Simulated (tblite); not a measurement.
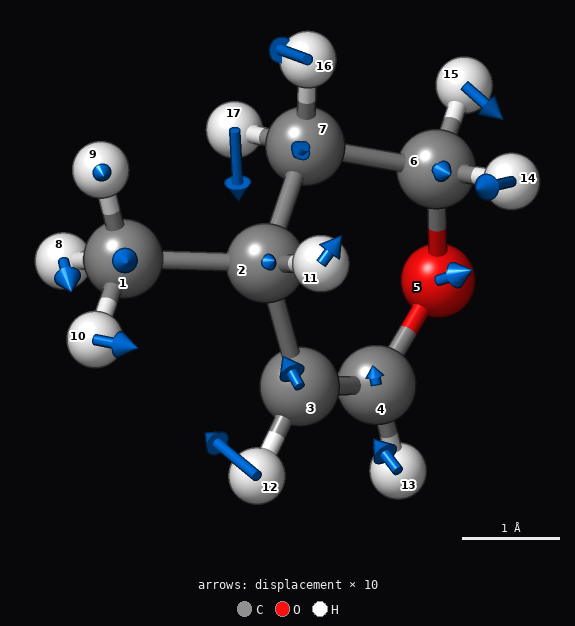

A relaxation of C6H10O. The starting structure is drawn; blue arrows show the displacements, magnified 10 times. The two geometries are superimposed by the best rigid fit.

The picture is a ball-and-stick view, seen at a tilt.

Level of theory: GFN2-xTB geometry optimisation, gas phase in tblite 0.8.0. 

Q: Atoms of which element are displaced furthest, and by how much?

A: Hydrogen: up to 0.098 Å, against 0.048 Å for oxygen.

Q: Describe the change and its energy.

A: After 43 geometry steps the energy has fallen by 1.17 kcal/mol. H12 moves most after the best rigid fit: 0.098 Å. By element the largest moves are H 0.098 Å, O 0.048 Å, C 0.043 Å. Among the contacts that change: O5–C6 1.434 → 1.415 Å, C2–C3 1.518 → 1.504 Å, C3–C4 1.338 → 1.326 Å, C1–H10 1.099 → 1.088 Å. Bond angles that change, for instance: C3–C2–H11 106.7° → 109.4°, C3–C2–C7 110.1° → 107.9°, O5–C6–H15 107.7° → 105.7°. The run took 0.22 s on 1 thread of Arm Neoverse V1, on a shared host.
